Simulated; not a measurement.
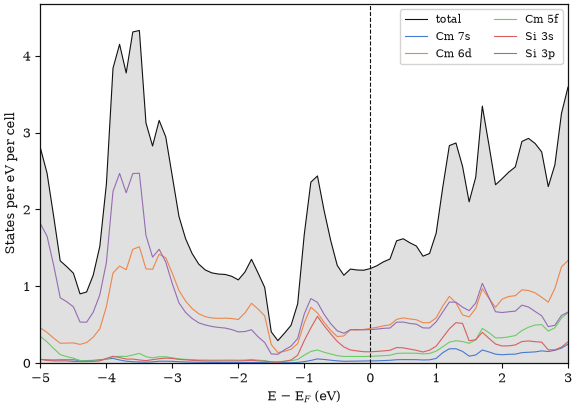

Describe the figure.

Density of states of CmSi₂, space group I4_1/amd, 6 atoms in the cell, ThSi2 type. Level of theory: DFT PBE0 form with exact-exchange fraction 0.35, scalar-relativistic, plane waves, PAW, spin-polarised, 6×6×6 k mesh, 420 eV cutoff. Energies are counted from the Fermi level. The partial curves are projected on Löwdin-orthogonalised atomic shells.

It is a metal. The density of states at the Fermi level is about 1.2 per eV and cell (mean within 0.25 eV), or 0.21 per atom. By projected weight, the states within 0.3 eV of the Fermi level are Cm 6d (40 %), Si 3p (40 %) and Si 3s (15 %). The tallest peak in the window is at −3.5 eV; by projected weight it is Si 3p (55 %) and Cm 6d (35 %).

The run may have settled in a state above the lowest, so this need not be the ground state. The cell is at 9 GPa in this functional. Spin-orbit coupling is left out, which matters for Cm.

The run behind this (6 atoms in its input) took 6.5 min of wall time on 8 threads of Arm Neoverse V1, with a peak memory of 4.6 GiB. The host was shared with other jobs. The program was a development build.
